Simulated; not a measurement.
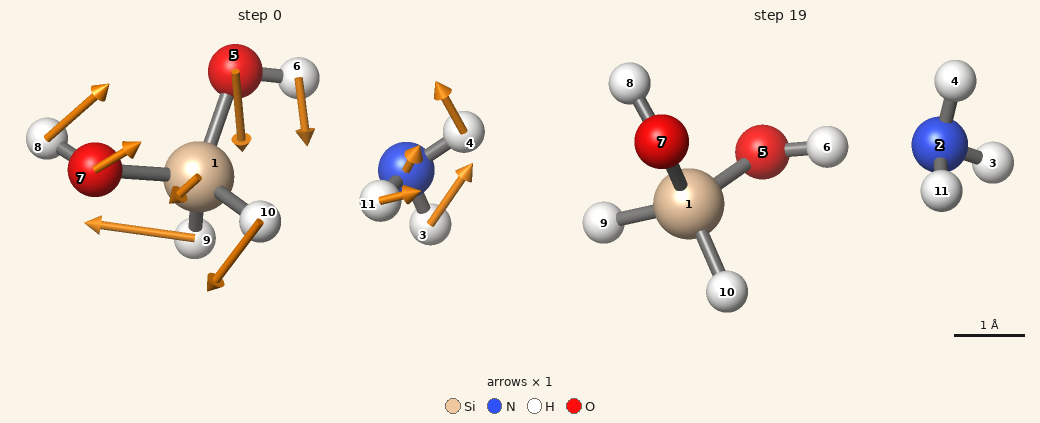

The structure of SiNH₇O₂ before (left) and after (right) a relaxation, at one scale. The orange arrows give the displacements, at their true length.

Style: ball-and-stick. Shown at a tilt.

The run was meant to prepare an end point of a later path (reaction) calculation, from a guessed geometry; whether the relaxed structure still is that end point isn't judged here.

Theory: RKS B3LYP-D4/6-31G*. Set-up: no spin polarisation; force threshold 0.03 eV/Å; at most 50 steps.

> Summarise the run.

After 19 geometry steps the energy has fallen by 33.6 kJ/mol. Largest force component: 0.9 eV/Å at the start, 0.025 eV/Å at the end. H9 moves most after the best rigid fit: 1.60 Å. Largest moves by element: H 1.60 Å, O 1.51 Å, Si 0.68 Å, N 0.54 Å. Some distances before and after: N2–H11 1.043 → 1.019 Å, Si1–H10 1.472 → 1.489 Å, Si1–O7 1.658 → 1.672 Å, N2–H3 1.029 → 1.019 Å. Among the angles between lasting bonds that change: Si1–O5–H6 107.4° → 114.1°, O5–Si1–H9 110.5° → 105.7°, O5–Si1–O7 109.7° → 114.4°. Among other motions, groups turn about Si1–O5 by about 110°.

The B3LYP-D4/6-31G* relaxation behind this (11 atoms in its input) needed 72 s of wall time on one thread of Arm Neoverse V1, with a peak memory of 0.15 GiB. The command was `dft run input.yaml --threads 1 --pin off --max-ram 2048MiB --backend cpu --events-out ev --progress --plain --runs-dir out`. The host was shared with other jobs. The program was a development build.
